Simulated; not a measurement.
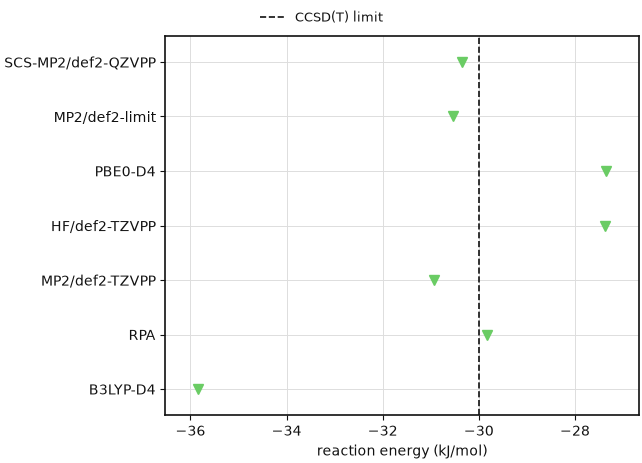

Electronic reaction energy of CH₅NOSi (CO[Si]N) [singlet] + CH₄O (CO) → C₂H₆O₂Si (CO[Si]OC) [singlet] + NH₃ (N) (SMILES in brackets) at several levels (functionals in def2-TZVPP unless a basis is named), isolated molecules at PBE0-D4 triple-zeta geometries, minima by their frequencies, no zero-point or thermal terms. The line is frozen-core CCSD(T) at the basis limit (MP2 extrapolated from triple and quadruple zeta, plus CCSD(T) less MP2 in a smaller set). RPA holds a correlation term that converges slowly with the basis, so part of the distance to the limit is basis error. The distance of SCS-MP2/def2-QZVPP and MP2/def2-TZVPP to the limit includes basis error.

What do zero-point energy and temperature add?

Answer. Zero-point change −2.6 kJ/mol; at 298.15 K and 1 bar the CCSD(T) limit plus thermal terms gives an enthalpy of reaction of −29.7 and a free energy of −27.4 kJ/mol (harmonic PBE0-D4 modes, ideal gas).

What range do the values span, the line included?

Answer. From −35.8 kJ/mol (B3LYP-D4) to −27.4 kJ/mol (PBE0-D4).

Caveats: one conformer of each flexible molecule.
